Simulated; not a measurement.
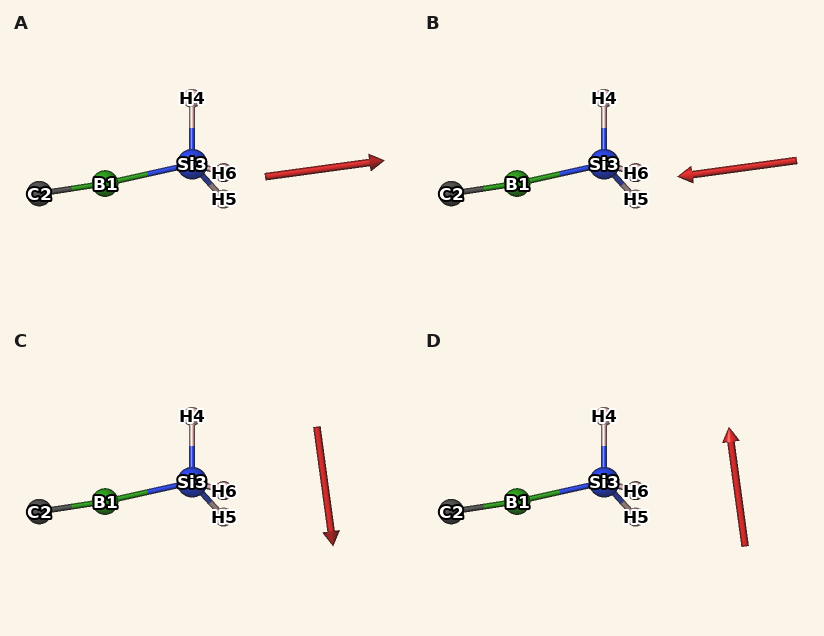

The same molecule four times, each with an arrow. The geometry was computed by an optimisation with PBE0-D4/def2-TZVP. No frequency run is at hand to confirm it as a minimum. Method: RKS PBE0-D4/def2-TZVP.

> Which arrow points along the dipole moment, from the negative to the positive end?

A. The dipole moment is 3.05 D; it points from the side of C2 to the side of H5, H6 (the outermost atoms at the two ends).

Cost: the PBE0-D4/def2-TZVP run behind this (6 atoms in its input) took 35 s of wall time on 2 threads of Arm Neoverse V2. The host was shared, so the time is rough. The program was a development build.
